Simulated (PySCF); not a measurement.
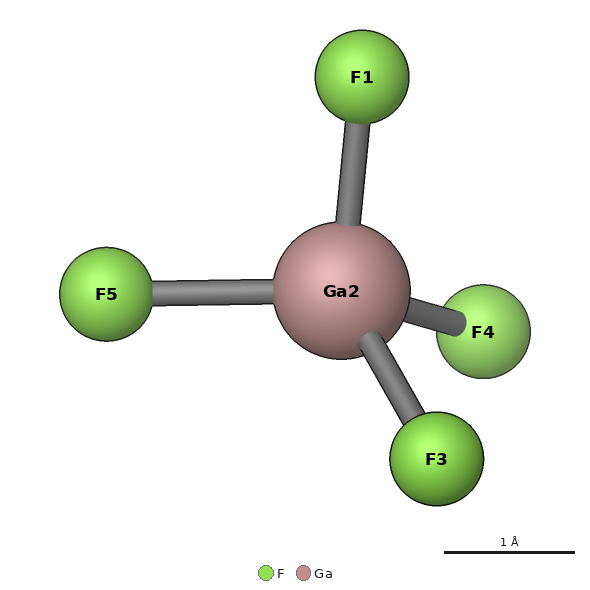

Atoms carry their numbers in the input. State: charge −1, singlet. Geometry: a frame of a GFN2-xTB molecular-dynamics simulation, not a minimum.

What are the angles F1–Ga2–F3, F1–Ga2–F4, F1–Ga2–F5, F3–Ga2–F4, F3–Ga2–F5, F4–Ga2–F5?

```
    angle  degrees
F1–Ga2–F3    125.4
F1–Ga2–F4    104.3
F1–Ga2–F5     96.3
F3–Ga2–F4     93.6
F3–Ga2–F5    113.5
F4–Ga2–F5    126.4
```

Cost: the PBE0/pcSseg-1 NMR shielding run behind this (5 atoms in its input) took 12 s on one thread (processor not recorded).
